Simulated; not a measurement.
# Band structure of F-SiSi-F chair monolayer

F-SiSi-F chair monolayer, with a = 3.939 Å in the plane. The plot shows bands calculated with the PBE functional (a plane-wave cutoff of 420 eV and 18 × 18 × 1 k-points). Zero is the top of the valence band.

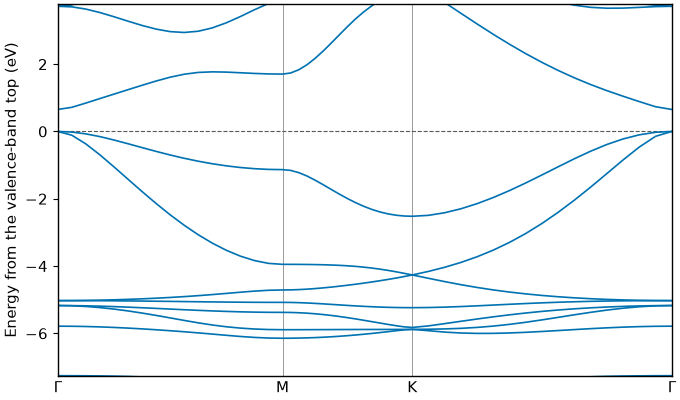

## Read from the plot

1. Where on the path does the valence band peak?
2. Where is the bottom of the conduction band?
3. Is the gap on this path direct, and how large is it?

## Answers

1. At Γ.
2. At Γ.
3. Direct, 0.65 eV.

Gaps from PBE tend to fall short of measured ones, often by a third or more.

Run time: 17 s on 2 threads of Arm Neoverse V1, shared host (SCF, bands and DOS, PBE-D3(BJ), SiF, 4 atoms, k-mesh 18×18×1, cutoff 420 eV).
